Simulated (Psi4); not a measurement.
## Single-point calculation of BH3O (charge −1) (part 2 of 2)

Continued. System: BH3O, charge −1, multiplicity 2, SMILES [BH2-]O. Method: CCSD/6-31+G*, UHF, IEF-PCM solvent n-heptane (Psi4 1.11). The geometry comes from this level: GFN2-xTB.

Geometry of the input (Å):
```
B  -0.5585  -0.2342  0.1803
O  0.2551  1.0547  0.2802
H  0.0337  -1.2073  0.7350
H  -0.8234  -0.5301  -1.0227
H  1.0931  0.9170  -0.1729
```

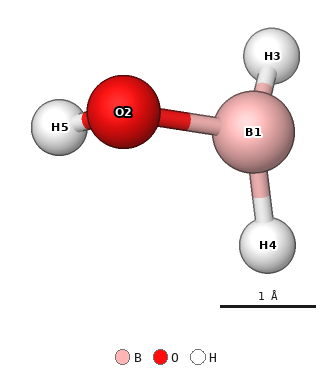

Fig. 1: The structure as given in the input (ball-and-stick view, seen at a tilt; atoms are numbered from 1 in the order of the input).

**The program's output, continued**
```
  Module DFOCC Options:
  ----------------------------------------------------------------------------
  ACTIVE                        => (empty)
  BASIS_RELATIVISTIC            => (empty)
  BENCH                         => (empty)
  CC_DIIS_MAX_VECS              => (empty)
  CC_DIIS_MIN_VECS              => (empty)
  CC_LAMBDA                     => (empty)
  CC_MAXITER                    => (empty)
  CC_TYPE                       => DF              !
  CHOLESKY                      => FALSE           !
  CHOLESKY_TOLERANCE            => (empty)
  CI_TYPE                       => (empty)
  COMPUT_S2                     => (empty)
  CUBEPROP_BASIS_FUNCTIONS      => (empty)
  CUBEPROP_FILEPATH             => (empty)
  CUBEPROP_ISOCONTOUR_THRESHOLD => (empty)
  CUBEPROP_ORBITALS             => (empty)
  CUBEPROP_TASKS                => (empty)
  CUBIC_BASIS_TOLERANCE         => (empty)
  CUBIC_BLOCK_MAX_POINTS        => (empty)
  CUBIC_GRID_OVERAGE            => (empty)
  CUBIC_GRID_SPACING            => (empty)
  CUTOFF                        => (empty)
  DDX                           => (empty)
  DEBUG                         => (empty)
  DERTYPE                       => (empty)
  DF_BASIS_CC                   => (empty)
  DIE_IF_NOT_CONVERGED          => (empty)
  DKH_ORDER                     => (empty)
  DOCC                          => (empty)
  DO_DIIS                       => (empty)
  DO_LEVEL_SHIFT                => (empty)
  DO_SCS                        => FALSE           !
  DO_SOS                        => FALSE           !
  E3_SCALE                      => (empty)
  EKT_IP                        => (empty)
  EXTERNAL_POTENTIAL_SYMMETRY   => (empty)
  E_CONVERGENCE                 => 1e-06           !
  FREEZE_CORE                   => TRUE            !
  FREEZE_CORE_POLICY            => (empty)
  FROZEN_DOCC                   => (empty)
  FROZEN_UOCC                   => (empty)
  HESS_TYPE                     => (empty)
  INTEGRAL_CUTOFF               => (empty)
  INTEGRAL_PACKAGE              => (empty)
  LEVEL_SHIFT                   => (empty)
  LINEQ_SOLVER                  => (empty)
  LITERAL_CFOUR                 => (empty)
  LS_THC_BASIS_TOLERANCE        => (empty)
  LS_THC_DF                     => (empty)
  LS_THC_PRUNING_SCHEME         => (empty)
  LS_THC_RADIAL_POINTS          => (empty)
  LS_THC_SPHERICAL_POINTS       => (empty)
  LS_THC_S_EPSILON              => (empty)
  LS_THC_WEIGHTS_TOLERANCE      => (empty)
  MAT_NUM_COLUMN_PRINT          => (empty)
  MAX_MOGRAD_CONVERGENCE        => (empty)
  MAX_RADIAL_MOMENT             => (empty)
  MBIS_D_CONVERGENCE            => (empty)
  MBIS_MAXITER                  => (empty)
  MBIS_PRUNING_SCHEME           => (empty)
  MBIS_RADIAL_POINTS            => (empty)
  MBIS_SPHERICAL_POINTS         => (empty)
  MOLDEN_WITH_VIRTUAL           => (empty)
  MOLDEN_WRITE                  => (empty)
  MO_DIIS_NUM_VECS              => (empty)
  MO_MAXITER                    => (empty)
  MO_STEP_MAX                   => (empty)
  MP2_AMP_TYPE                  => (empty)
  MP2_OS_SCALE                  => (empty)
  MP2_SOS_SCALE                 => (empty)
  MP2_SOS_SCALE2                => (empty)
  MP2_SS_SCALE                  => (empty)
  MP2_TYPE                      => (empty)
  MP_TYPE                       => (empty)
  NAT_ORBS                      => FALSE           !
  NUM_FROZEN_DOCC               => (empty)
  NUM_FROZEN_UOCC               => (empty)
  NUM_GPUS                      => (empty)
  OCC_ORBS_PRINT                => (empty)
  OEPROP                        => (empty)
  OO_SCALE                      => (empty)
  OPT_METHOD                    => (empty)
  ORBITAL_OPTIMIZER_PACKAGE     => (empty)
  ORB_OPT                       => FALSE           !
  ORB_RESP_SOLVER               => (empty)
  ORTH_TYPE                     => (empty)
  PARENT_SYMMETRY               => (empty)
  PCG_BETA_TYPE                 => (empty)
  PCG_CONVERGENCE               => (empty)
  PCG_MAXITER                   => (empty)
  PCM                           => TRUE            !
  PE                            => (empty)
  PPL_TYPE                      => (empty)
  PRINT                         => (empty)
  PRINT_NOONS                   => (empty)
  PROPERTIES                    => (empty)
  PROPERTIES_ORIGIN             => (empty)
  PUREAM                        => (empty)
  QCHF                          => (empty)
  QC_MODULE                     => OCC             !
  RAS1                          => (empty)
  RAS2                          => (empty)
  RAS3                          => (empty)
  RAS4                          => (empty)
  READ_SCF_3INDEX               => (empty)
  REGULARIZATION                => (empty)
  REG_PARAM                     => (empty)
  RELATIVISTIC                  => (empty)
  REMP_A                        => (empty)
  RESTRICTED_DOCC               => (empty)
  RESTRICTED_UOCC               => (empty)
  RMS_MOGRAD_CONVERGENCE        => (empty)
  R_CONVERGENCE                 => (empty)
  SCF_TYPE                      => DISK_DF         !
  SCREENING                     => (empty)
  SCS_TYPE                      => (empty)
  SOCC                          => (empty)
  SOS_TYPE                      => (empty)
  TRIPLES_IABC_TYPE             => (empty)
  WFN                           => (empty)
  WFN_TYPE                      => DF-CCSD         !
  WRITER_FILE_LABEL             => (empty)
  ZORA_BASIS_TOLERANCE          => (empty)
  ZORA_NR_DEBUG                 => (empty)
  ZORA_PRUNING_SCHEME           => (empty)
  ZORA_RADIAL_POINTS            => (empty)
  ZORA_SPHERICAL_POINTS         => (empty)

	For this residual convergence, default PCG convergence is:     1.00e-07
	For this energy convergence, default residual convergence is:     3.16e-07

 ==============================================================================
 ==============================================================================
 ==============================================================================

                       DF-CCSD

 ==============================================================================
 ==============================================================================
 ==============================================================================

	MO spaces...

	 FC   AOCC   BOCC  AVIR   BVIR   FV
	------------------------------------------
	  2     7     6    35     36     0

	Number of basis functions in the DF-CC basis: 186

	Minimum required memory for amplitudes:      1.37 MB

	Computing DF-MP2 energy ...
	=======================================================================
	Nuclear Repulsion Energy (a.u.)    :    28.05130903625902
	DF-HF Energy (a.u.)                :  -101.29483892277587
	REF Energy (a.u.)                  :  -101.29483892277587
	Alpha-Alpha Contribution (a.u.)    :    -0.03764145332288
	Alpha-Beta Contribution (a.u.)     :    -0.20242170824965
	Beta-Beta Contribution (a.u.)      :    -0.03064495279103
	Scaled_SS Correlation Energy (a.u.):    -0.02276213537130
	Scaled_OS Correlation Energy (a.u.):    -0.24290604989958
	DF-SCS-MP2 Total Energy (a.u.)     :  -101.56050710804674
	DF-SOS-MP2 Total Energy (a.u.)     :  -101.55798714350041
	DF-SCS(N)-MP2 Total Energy (a.u.)  :  -101.41502299753634
	DF-MP2 Correlation Energy (a.u.)   :    -0.27070811436355
	DF-MP2 Total Energy (a.u.)         :  -101.56554703713942
	=======================================================================

 ==============================================================================
 ================ Performing DF-CCSD iterations... ============================
 ==============================================================================

  Iter       E_corr                  DE                 T2 RMS        T1 RMS
  ----   ----------------      ----------------       ----------    ----------
   1      -0.2790622363         -0.0083541219         1.82e-04      2.78e-03
   2      -0.2873080119         -0.0082457756         8.64e-05      5.55e-04
   3      -0.2897920794         -0.0024840675         4.45e-05      2.19e-04
   4      -0.2898248147         -0.0000327353         1.51e-05      1.24e-04
   5      -0.2897631248          0.0000616899         1.04e-05      4.32e-05
   6      -0.2897488689          0.0000142560         4.00e-06      2.64e-05
   7      -0.2897321809          0.0000166879         2.35e-06      2.67e-05
   8      -0.2897461396         -0.0000139587         1.73e-06      1.52e-05
   9      -0.2897461176          0.0000000220         1.76e-06      1.87e-05
  10      -0.2897414630          0.0000046546         7.92e-07      1.41e-05
  11      -0.2897407307          0.0000007323         3.97e-07      9.51e-06
  12      -0.2897389285          0.0000018022         2.31e-07      4.79e-06
  13      -0.2897392913         -0.0000003628         1.29e-07      1.48e-06
  14      -0.2897397460         -0.0000004547         8.93e-08      3.02e-07

 ==============================================================================
 ===================== DF-CCSD ITERATIONS ARE CONVERGED =======================
 ==============================================================================

	T1 diagnostic reference value:     0.02000000000000
	T1 diagnostic                :     0.01460800417386

	=======================================================================
	================ CCSD FINAL RESULTS ===================================
	=======================================================================
	Nuclear Repulsion Energy (a.u.)    :    28.05130903625902
	SCF Energy (a.u.)                  :  -101.29483892277587
	REF Energy (a.u.)                  :  -101.29483892277587
	DF-CCSD Correlation Energy (a.u.)  :    -0.28973974595488
	DF-CCSD Total Energy (a.u.)        :  -101.58457866873074
	=======================================================================

	total time  =          8 seconds =       0.13 minutes

  Variable Map:
  ----------------------------------------------------------------------------
  "CCSD CORRELATION ENERGY"              =>      -0.289739745955
  "CCSD DOUBLES ENERGY"                  =>      -0.289739745955
  "CCSD SINGLES ENERGY"                  =>       0.000000000000
  "CCSD TOTAL ENERGY"                    =>    -101.584578668731
  "CURRENT CORRELATION ENERGY"           =>      -0.289739745955
  "CURRENT ENERGY"                       =>    -101.584578668731
  "CURRENT REFERENCE ENERGY"             =>    -101.294838922776
  "DD SOLVATION ENERGY"                  =>       0.000000000000
  "HF KINETIC ENERGY"                    =>     100.931383881574
  "HF POTENTIAL ENERGY"                  =>    -202.226222804350
  "HF TOTAL ENERGY"                      =>    -101.243420402858
  "MP2 CORRELATION ENERGY"               =>      -0.270708114364
  "MP2 DOUBLES ENERGY"                   =>      -0.270708114364
  "MP2 OPPOSITE-SPIN CORRELATION ENERGY" =>      -0.202421708250
  "MP2 SAME-SPIN CORRELATION ENERGY"     =>      -0.068286406114
  "MP2 SINGLES ENERGY"                   =>       0.000000000000
  "MP2 TOTAL ENERGY"                     =>    -101.565547037139
  "NUCLEAR REPULSION ENERGY"             =>      28.051309036259
  "ONE-ELECTRON ENERGY"                  =>    -197.923771121233
  "PCM POLARIZATION ENERGY"              =>      -0.051418519918
  "PE ENERGY"                            =>       0.000000000000
  "SCF ITERATION ENERGY"                 =>    -101.294838922776
  "SCF ITERATIONS"                       =>      33.000000000000
  "SCF TOTAL ENERGY"                     =>    -101.294838922776
  "SCS(N)-MP2 CORRELATION ENERGY"        =>      -0.120184074760
  "SCS(N)-MP2 TOTAL ENERGY"              =>    -101.415022997536
  "SCS-MP2 CORRELATION ENERGY"           =>      -0.265668185271
  "SCS-MP2 TOTAL ENERGY"                 =>    -101.560507108047
  "SOS-MP2 CORRELATION ENERGY"           =>      -0.263148220725
  "SOS-MP2 TOTAL ENERGY"                 =>    -101.557987143500
  "TWO-ELECTRON ENERGY"                  =>      68.629041682116

  Array Variable Map:
  ----------------------------------------------------------------------------
  "CURRENT DIPOLE"                       =>      -0.749021501170 ... 1.267447932987 1 by 3
  "SCF DIPOLE"                           =>      -0.749021501170 ... 1.267447932987 1 by 3
  "SCF TOTAL ENERGIES"                   =>    -100.223897336337 ... -101.294838922776 1 by 34

    Psi4 run time: 0:00:11.59
```

**Results in brief**

| quantity | value |
| --- | --- |
| outcome | converged |
| total energy | −101.584579 hartree |
| SCF energy | −101.294839 hartree |
| MP2 energy | −101.565547 hartree |
| CCSD energy | −101.584579 hartree |
| correlation energy | −0.289740 hartree |
| solvation energy | −0.051419 hartree |
| basis functions | 44 |
| ⟨S²⟩ | 0.754 |
| wall time | 13 s |
| peak memory | 0.2 GiB |

Settings noted for this run: diis set to false.

Hardware: one thread of Intel Xeon Platinum 8259CL (Skylake/Cascade Lake). The host was shared with other jobs.
